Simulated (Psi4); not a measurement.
# Single-point calculation, with input and output: AlF2

AlF2, multiplicity 2, SMILES [F][Al][F], computed with M06-2X/def2-TZVPD, UKS (Psi4 1.11).

The geometry comes from this level: PBE0-D4/def2-TZVP.

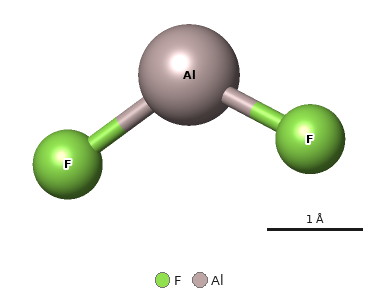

**Figure 1.** The structure as given in the input (ball-and-stick view, seen at a tilt). Sticks mark near contacts. Bond lengths as drawn: Al–F 1.65 Å.

## The input (run.py)
```python
import psi4

psi4.set_memory('1600 MB')
psi4.set_num_threads(1)
psi4.set_output_file('output.dat', False)

geom = psi4.geometry("""
0 2
F      0.533000    -1.361200     0.136400
Al     0.388700     0.275400     0.245200
F     -0.932500     1.021000    -0.394800
symmetry c1
""")

options = {'basis': 'def2-TZVPD', 'reference': 'uks', 'puream': True, 'scf_type': 'df', 'dft_radial_points': 99, 'dft_spherical_points': 590, 'df_basis_scf': 'cc-pvqz-jkfit', 'maxiter': 150}
psi4.set_options(options)

e_tot, wfn = psi4.energy("m06-2x", return_wfn=True)
print('E =', round(e_tot, 9))
for k, v in sorted(psi4.core.scalar_variables().items()):
    print(f'{k:45s} {v:18.10f}')
```

Hardware: 1 thread of Intel Xeon (Granite Rapids), 16 GiB of memory available, shared host.

Run as:
```bash
python run.py
```

## What the program printed
```
Psi4 1.11 release

   => Loading Basis Set <=

    Name: DEF2-TZVPD
    Role: ORBITAL
    Keyword: BASIS

         ---------------------------------------------------------
                                   SCF
                              UKS Reference
                        1 Threads,   1525 MiB Core
         ---------------------------------------------------------

  ==> Geometry <==

    Molecular point group: c1
    Full point group: Cs

    Geometry (in Angstrom), charge = 0, multiplicity = 2:

       Center              X                  Y                   Z               Mass
    ------------   -----------------  -----------------  -----------------  -----------------
         F            0.481101511460    -1.383050572050    -0.000000000000    18.998403162730
         AL           0.407001921208     0.261828979991    -0.000000000000    26.981538530000
         F           -1.059125776173     1.011200967039     0.000000000000    18.998403162730

  Running in c1 symmetry.

  Rotational constants: A =      1.55996  B =      0.21896  C =      0.19201 [cm^-1]
  Rotational constants: A =  46766.27906  B =   6564.33868  C =   5756.34987 [MHz]
  Nuclear repulsion =   90.260752901983039

  Charge       = 0
  Multiplicity = 2
  Electrons    = 31
  Nalpha       = 16
  Nbeta        = 15

  ==> Algorithm <==

  SCF Algorithm Type is DF.
  DIIS enabled.
  MOM disabled.
  Fractional occupation disabled.
  Guess Type is SAD.
  Energy threshold   = 1.00e-06
  Density threshold  = 1.00e-06
  Integral threshold = 1.00e-12

  ==> Primary Basis <==

  Basis Set: DEF2-TZVPD
    Blend: DEF2-TZVPD
    Number of shells: 43
    Number of basis functions: 123
    Number of Cartesian functions: 141
    Spherical Harmonics?: true
    Max angular momentum: 3

  ==> DFT Potential <==

   => LibXC <=

    Version 7.1.2

   => Composite Functional: M06-2X <=

    Deriv               =              1
    GGA                 =           TRUE
    Meta                =           TRUE

    Exchange Hybrid     =           TRUE
    MP2 Hybrid          =          FALSE

   => Exchange Functionals <=

    1.0000   XC_HYB_MGGA_X_M06_2X

   => Exact (HF) Exchange <=

    0.5400               HF

   => Correlation Functionals <=

    1.0000   XC_MGGA_C_M06_2X

   => LibXC Density Thresholds  <==

    XC_MGGA_C_M06_2X:  1.00E-12
    XC_HYB_MGGA_X_M06_2X:  1.00E-15

   => Molecular Quadrature <=

    Radial Scheme          =       TREUTLER
    Pruning Scheme         =           NONE
    Nuclear Scheme         =       TREUTLER

    Blocking Scheme        =         OCTREE
    BS radius alpha        =              1
    Pruning alpha          =              1
    Radial Points          =             99
    Spherical Points       =            590
    Total Points           =         170882
    Total Blocks           =           1356
    Max Points             =            256
    Max Functions          =            120
    Weights Tolerance      =       1.00E-15

   => Loading Basis Set <=

    Name: CC-PVQZ-JKFIT
    Role: JKFIT
    Keyword: DF_BASIS_SCF

  ==> Integral Setup <==

  DFHelper Memory: AOs need 0.044 GiB; user supplied 0.044 GiB.
  SCF_SUBTYPE=INCORE selected. In-core MEM_DF algorithm will be used.
  Using in-core AOs.

  ==> MemDFJK: Density-Fitted J/K Matrices <==

    J tasked:                   Yes
    K tasked:                   Yes
    wK tasked:                   No
    Memory [MiB]:                45
    Algorithm:                 Core
    Schwarz Cutoff:           1E-12
    Mask sparsity (%):       2.3663
    Fitting Condition:        1E-10

   => Auxiliary Basis Set <=

  Basis Set: CC-PVQZ-JKFIT
    Blend: CC-PVQZ-JKFIT
    Number of shells: 96
    Number of basis functions: 360
    Number of Cartesian functions: 475
    Spherical Harmonics?: true
    Max angular momentum: 5

  Cached 50.0% of DFT collocation blocks in 0.601 [GiB].

  Minimum eigenvalue in the overlap matrix is 9.2820048271E-04.
  Reciprocal condition number of the overlap matrix is 1.5745627914E-04.
    Using symmetric orthogonalization.

  ==> Pre-Iterations <==

  SCF Guess: Superposition of Atomic Densities via on-the-fly atomic UHF (no occupation information).

   -------------------------
    Irrep   Nso     Nmo
   -------------------------
     A        123     123
   -------------------------
    Total     123     123
   -------------------------

  ==> Iterations <==

                           Total Energy        Delta E     RMS |[F,P]|

   @DF-UKS iter SAD:  -441.38731963512168   -4.41387e+02   0.00000e+00
   @DF-UKS iter   1:  -442.10975071867989   -7.22431e-01   5.14371e-03 ADIIS/DIIS
   @DF-UKS iter   2:  -441.88874778142775    2.21003e-01   8.28414e-03 ADIIS/DIIS
   @DF-UKS iter   3:  -442.23970013323088   -3.50952e-01   5.08733e-04 ADIIS/DIIS
   @DF-UKS iter   4:  -442.24206438908448   -2.36426e-03   1.54309e-04 ADIIS/DIIS
   @DF-UKS iter   5:  -442.24224299210039   -1.78603e-04   5.57085e-05 DIIS
   @DF-UKS iter   6:  -442.24228415293391   -4.11608e-05   3.13532e-05 DIIS
   @DF-UKS iter   7:  -442.24229452682755   -1.03739e-05   8.39263e-06 DIIS
   @DF-UKS iter   8:  -442.24229587804598   -1.35122e-06   1.71451e-06 DIIS
   @DF-UKS iter   9:  -442.24229592157593   -4.35300e-08   6.32750e-07 DIIS
  Energy and wave function converged.

  ==> Post-Iterations <==

   Electrons on quadrature grid:
      Nalpha   =   16.0000004707 ; deviation = 4.707e-07
      Nbeta    =   15.0000005157 ; deviation = 5.157e-07
      Ntotal   =   31.0000009865 ; deviation = 9.865e-07

   @Spin Contamination Metric:   8.756077751E-04
   @S^2 Expected:                7.500000000E-01
   @S^2 Observed:                7.508756078E-01
   @S   Expected:                5.000000000E-01
   @S   Observed:                5.000000000E-01

    Orbital Energies [Eh]
    ---------------------

    Alpha Occupied:

       1A    -56.898579     2A    -25.224248     3A    -25.224244
       4A     -4.428028     5A     -2.931156     6A     -2.931010
       7A     -2.928375     8A     -1.308846     9A     -1.301187
      10A     -0.590309    11A     -0.555767    12A     -0.529215
      13A     -0.524109    14A     -0.510773    15A     -0.505581
      16A     -0.293185

    Alpha Virtual:

      17A     -0.026376    18A      0.020366    19A      0.038901
      20A      0.044764    21A      0.079030    22A      0.082864
      23A      0.083533    24A      0.086091    25A      0.087972
      26A      0.138714    27A      0.139030    28A      0.139576
      29A      0.189345    30A      0.190461    31A      0.193271
      32A      0.259304    33A      0.267305    34A      0.267862
      35A      0.277393    36A      0.289007    37A      0.295647
      38A      0.310305    39A      0.356477    40A      0.358858
      41A      0.460211    42A      0.503936    43A      0.528633
      44A      0.561135    45A      0.600369    46A      0.604668
      47A      0.626397    48A      0.651556    49A      0.659759
      50A      0.674613    51A      0.683174    52A      0.742923
      53A      0.783038    54A      0.794014    55A      0.817719
      56A      0.819045    57A      0.856104    58A      0.862740
      59A      0.888157    60A      0.890432    61A      0.904549
      62A      0.971542    63A      1.040122    64A      1.053869
      65A      1.096174    66A      1.176429    67A      1.179136
      68A      1.204928    69A      1.244425    70A      1.252645
      71A      1.464998    72A      1.499421    73A      2.038538
      74A      2.061624    75A      2.236083    76A      2.305703
      77A      2.328037    78A      2.331591    79A      2.360573
      80A      2.412619    81A      2.427645    82A      2.457242
      83A      2.591541    84A      2.732586    85A      2.843036
      86A      3.412519    87A      3.463486    88A      3.503051
      89A      3.555088    90A      3.833258    91A      3.907132
      92A      4.218083    93A      4.246501    94A      6.913260
      95A      6.919396    96A      6.924301    97A      6.924768
      98A      6.924937    99A      6.932549   100A      6.935381
     101A      6.949434   102A      6.970630   103A      6.975734
     104A      6.978868   105A      6.979022   106A      6.995294
     107A      7.006510   108A      7.718793   109A      8.465646
     110A      8.479884   111A      8.480264   112A      8.481652
     113A      8.530412   114A      8.548078   115A      8.560528
     116A      8.640924   117A      8.714415   118A      8.839167
     119A      9.326235   120A      9.484970   121A      9.864579
     122A     57.263312   123A     57.307396

    Beta Occupied:

       1A    -56.894115     2A    -25.222056     3A    -25.222051
       4A     -4.422231     5A     -2.929297     6A     -2.926351
       7A     -2.924079     8A     -1.301652     9A     -1.293959
      10A     -0.576344    11A     -0.539216    12A     -0.522251
      13A     -0.521421    14A     -0.509307    15A     -0.502380

    Beta Virtual:

      16A     -0.195219    17A     -0.083664    18A     -0.013030
      19A      0.005439    20A      0.053830    21A      0.076195
      22A      0.079980    23A      0.082797    24A      0.087217
      25A      0.106235    26A      0.142172    27A      0.144832
      28A      0.152407    29A      0.181687    30A      0.186389
      31A      0.198740    32A      0.200403    33A      0.217589
      34A      0.236150    35A      0.236604    36A      0.248049
      37A      0.264455    38A      0.275275    39A      0.321411
      40A      0.343581    41A      0.430025    42A      0.463644
      43A      0.480014    44A      0.498348    45A      0.572808
      46A      0.598677    47A      0.601202    48A      0.609603
      49A      0.618128    50A      0.666494    51A      0.666720
      52A      0.699235    53A      0.712353    54A      0.731031
      55A      0.757578    56A      0.763351    57A      0.796368
      58A      0.818949    59A      0.833708    60A      0.856150
      61A      0.886690    62A      0.922043    63A      1.015269
      64A      1.017588    65A      1.049738    66A      1.149353
      67A      1.160698    68A      1.173747    69A      1.179754
      70A      1.234854    71A      1.457635    72A      1.480451
      73A      2.034792    74A      2.036231    75A      2.245654
      76A      2.303984    77A      2.326685    78A      2.331138
      79A      2.362532    80A      2.411764    81A      2.431755
      82A      2.456448    83A      2.576085    84A      2.735871
      85A      2.846093    86A      3.412405    87A      3.464612
      88A      3.501601    89A      3.550529    90A      3.837093
      91A      3.911574    92A      4.221669    93A      4.246890
      94A      6.911603    95A      6.918089    96A      6.923616
      97A      6.924061    98A      6.924125    99A      6.931452
     100A      6.933620   101A      6.947549   102A      6.968232
     103A      6.972755   104A      6.975954   105A      6.975986
     106A      6.992588   107A      7.003228   108A      7.718712
     109A      8.465819   110A      8.480744   111A      8.481028
     112A      8.482489   113A      8.534357   114A      8.553069
     115A      8.564047   116A      8.642868   117A      8.719738
     118A      8.846416   119A      9.341098   120A      9.505796
     121A      9.877832   122A     57.263140   123A     57.307092

    Final Occupation by Irrep:
              A
    DOCC [    15 ]
    SOCC [     1 ]
    NA   [    16 ]
    NB   [    15 ]

  @DF-UKS Final Energy:  -442.24229592157593

   => Energetics <=

    Nuclear Repulsion Energy =             90.2607529019830395
    One-Electron Energy =                -796.4832708440628721
    Two-Electron Energy =                 282.8746075555972084
    DFT Exchange-Correlation Energy =     -18.8943855350933489
    Empirical Dispersion Energy =           0.0000000000000000
    VV10 Nonlocal Energy =                  0.0000000000000000
    Total Energy =                       -442.2422959215759306

  UHF NO Occupations:
  HONO-2 :   14  A 1.9998558
  HONO-1 :   15  A 1.9998319
  HONO-0 :   16  A 1.0000000
  LUNO+0 :   17  A 0.0001681
  LUNO+1 :   18  A 0.0001442
  LUNO+2 :   19  A 0.0000720
  LUNO+3 :   20  A 0.0000152

Computation Completed

Properties will be evaluated at   0.000000,   0.000000,   0.000000 [a0]

Properties computed using the SCF density matrix

 Multipole Moments:

 ------------------------------------------------------------------------------------
     Multipole            Electronic (a.u.)      Nuclear  (a.u.)        Total (a.u.)
 ------------------------------------------------------------------------------------

 L = 1.  Multiply by 2.5417464519 to convert [e a0] to [Debye]
 Dipole X            :          0.5093214            0.1678201            0.6771416
 Dipole Y            :          0.3276627            0.1079606            0.4356233
 Dipole Z            :          0.0000000           -0.0000000            0.0000000
 Magnitude           :                                                    0.8051635

 ------------------------------------------------------------------------------------

	total time  =         13 seconds =       0.22 minutes
```

## Standard output
```
E = -442.242295922
CURRENT ENERGY                                   -442.2422959216
CURRENT REFERENCE ENERGY                         -442.2422959216
DD SOLVATION ENERGY                                 0.0000000000
DFT FUNCTIONAL TOTAL ENERGY                      -442.2422959216
DFT TOTAL ENERGY                                 -442.2422959216
DFT VV10 ENERGY                                     0.0000000000
DFT XC ENERGY                                     -18.8943855351
GRID ELECTRONS ALPHA                               16.0000004707
GRID ELECTRONS BETA                                15.0000005157
GRID ELECTRONS TOTAL                               31.0000009865
NUCLEAR REPULSION ENERGY                           90.2607529020
ONE-ELECTRON ENERGY                              -796.4832708441
PCM POLARIZATION ENERGY                             0.0000000000
PE ENERGY                                           0.0000000000
SCF ITERATION ENERGY                             -442.2422959216
SCF ITERATIONS                                      9.0000000000
SCF TOTAL ENERGY                                 -442.2422959216
TWO-ELECTRON ENERGY                               282.8746075556
XC GRID RADIAL POINTS                              99.0000000000
XC GRID SPHERICAL POINTS                          590.0000000000
XC GRID TOTAL POINTS                           170882.0000000000
```

## Key numbers

```tsv
quantity	value
outcome	converged
total energy	−442.242296 hartree
basis functions	123
⟨S²⟩	0.751
dipole moment	2.05 D
wall time	15 s
peak memory	0.88 GiB
```
